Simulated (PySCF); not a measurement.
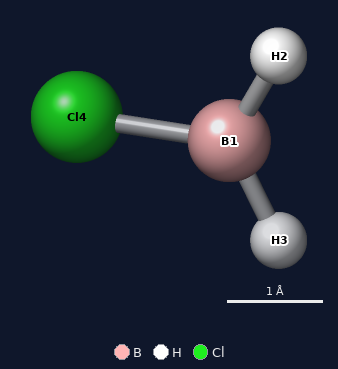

**Figure 1.** The input geometry of run 1 (ball-and-stick view, seen at a tilt; atoms are numbered from 1 in the order of the input). Bond lengths as drawn: B–Cl 1.73 Å and B–H 1.19 Å.

# What a change does: single-point calculation on BH2Cl

System: BH2Cl.
Method of run 1: RKS PBE0-D4/def2-TZVPP, density fitting (PySCF 2.14.0).

The geometry comes from this level: PBE0-D4/def2-TZVP. Text and figures count atoms from 1; the logs count them from 0 in places.

**Input, run 1**
```python
import json, numpy as np
from pyscf import gto, scf, dft, mp, cc
EV, BOHR = 27.211386245988, 0.529177210903
mol = gto.M(atom="""
B 0.803894 -0.515166 -0.091941
H 0.552294 -0.637643 -1.248695
H 0.384584 -1.237096 0.756226
Cl 1.839891 0.790082 0.384970
""", basis="def2-tzvpp", charge=0, spin=0, max_memory=7225, verbose=0)
def mean_field(mol, dm=None):
    mf = dft.RKS(mol, xc="pbe0").density_fit()
    mf.conv_tol = 1e-9; mf.grids.level = 4
    mf.kernel(dm0=dm)
    if not mf.converged: mf = mf.newton().run(mf.mo_coeff, mf.mo_occ)
    assert mf.converged
    return mf
def d4(mol):
    from pyscf.dispersion.dftd4 import DFTD4Dispersion
    real = gto.M(atom=[(mol.atom_pure_symbol(i), mol.atom_coord(i)) for i in range(4)], unit='B', charge=mol.charge, spin=None, basis='def2-svp', verbose=0)
    r = DFTD4Dispersion(real, xc="pbe0", atm=True).get_dispersion(grad=True); return r["energy"], r["gradient"]
def energy_and_gradient(mol, dm=None):
    mf = mean_field(mol, dm); e, g = d4(mol)
    return mf, (mf.e_tot + e) * EV, (mf.nuc_grad_method().kernel()[:4] + g) * EV / BOHR
out = {}
mf = mean_field(mol); e = d4(mol)[0]
out.update(energy=(mf.e_tot + e) * EV, converged=True, dispersion=e * EV)
out['s2'] = mf.spin_square()[0]; out['nelec'] = mol.nelec
print(f"Total energy {out['energy']:.6f} eV, <S^2> {out['s2']:.4f}")
json.dump(out, open("out.json", "w"), default=float)
```

Launched with:
```bash
OMP_NUM_THREADS=4 python run.py
```

Hardware: 4 threads of AMD EPYC, 180 GiB of memory available, shared host.

**Output (run 1)**
```
Total energy -13227.360852 eV, <S^2> 0.0000
```

The input of run 2 differs as follows (lines with − go, lines with + come):
```diff
-    mf = dft.RKS(mol, xc="pbe0").density_fit()
+    mf = dft.RKS(mol, xc="pbe").density_fit()
-    r = DFTD4Dispersion(real, xc="pbe0", atm=True).get_dispersion(grad=True); return r["energy"], r["gradient"]
+    r = DFTD4Dispersion(real, xc="pbe", atm=True).get_dispersion(grad=True); return r["energy"], r["gradient"]
```

Predict how the results change.

The total energies belong to different models, so their difference says nothing on which is more stable or more accurate. The functional changes from PBE0 to PBE.

**Output (run 2)**
```
Total energy -13226.096940 eV, <S^2> 0.0000
```

**The two runs side by side**

```tsv
quantity	run 1	run 2
outcome	converged	converged
total energy (hartree)	−486.096545	−486.050098
basis functions	101	101
wall time (shared host)	5.8 s	7.6 s
```
